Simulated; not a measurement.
# ClH5SSn: the cost of one run

All numbers below are computed with an electronic-structure code (RHF/def2-SVP).

## Step 1: The starting structure

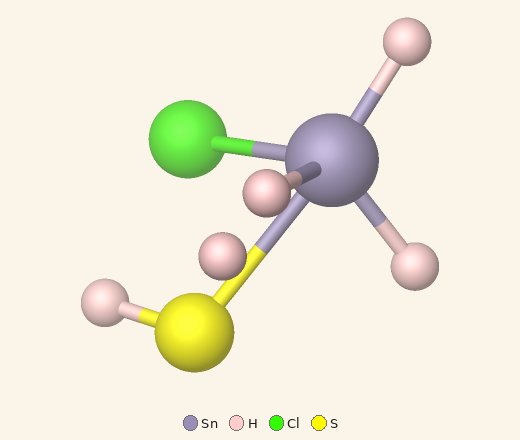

The starting structure, seen from a free direction (tin purple, hydrogen pink, chlorine green, sulfur yellow).

Structure file:

```xyz
8

Sn    0.0000    0.0000    0.0000
H     0.0000    0.0000    2.0900
H     1.6408    0.0000   -0.5794
H    -0.8195    1.4198   -0.5794
Cl   -1.1351   -1.9666   -0.8025
S     1.0196   -2.3920    0.8640
H     0.1396   -3.4259    0.5221
H     0.4044   -0.9488    2.1012
```

## Step 2: Pulling towards end A

Springs on the bonds that form and break draw the guess towards this end; the thresholds are loose.

Input file input.yaml:

```yaml
crystal:
  periodic: [false, false, false]
  atoms:
    - { symbol: Sn, position_ang: [0.0, 0.0, 0.0] }
    - { symbol: H, position_ang: [0.0, 0.0, 2.09] }
    - { symbol: H, position_ang: [1.6408, 0.0, -0.5794] }
    - { symbol: H, position_ang: [-0.8195, 1.4198, -0.5794] }
    - { symbol: Cl, position_ang: [-1.1351, -1.9666, -0.8025] }
    - { symbol: S, position_ang: [1.0196, -2.392, 0.864] }
    - { symbol: H, position_ang: [0.1396, -3.4259, 0.5221] }
    - { symbol: H, position_ang: [0.4044, -0.9488, 2.1012] }
basis:
  gaussian: { orbitals: def2-SVP }
hamiltonian:
  xc: hf
relax:
  f_tol: 0.15
  max_steps: 25
  restrain:
    - { distance: [0, 5], at: 3.64, k: 30.0 }
    - { distance: [7, 1], at: 1.86, k: 30.0 }
    - { distance: [0, 1], at: 1.74, k: 30.0 }
    - { distance: [7, 5], at: 1.4, k: 30.0 }
```

Command:

```
$ dft run input.yaml --threads 1 --pin off --max-ram 2048MiB --backend cpu --events-out ev --progress --plain --runs-dir out
```

Q: Estimate wall time and peak memory on 1 thread of Arm Neoverse V2, shared host.

About 20 s, with a peak of 0.18 GiB.
